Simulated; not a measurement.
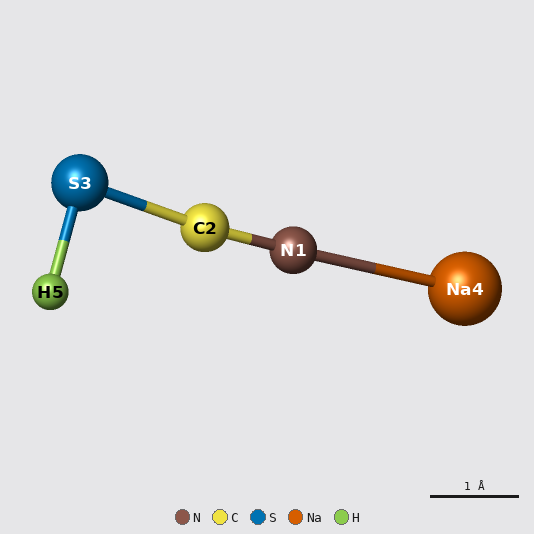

State: charge +1, singlet. The geometry was computed by an optimisation with PBE-D4/def2-SVP. No frequency run is at hand to confirm it as a minimum.

What are the angles C2–N1–Na4, N1–C2–S3, C2–S3–H5?

```tsv
angle	degrees
C2–N1–Na4	178.5
N1–C2–S3	174.9
C2–S3–H5	93.9
```

The run behind this (5 atoms in its input) took 38 s (wall time) on 2 threads of Arm Neoverse V1. The host was shared, and the program was a development build.
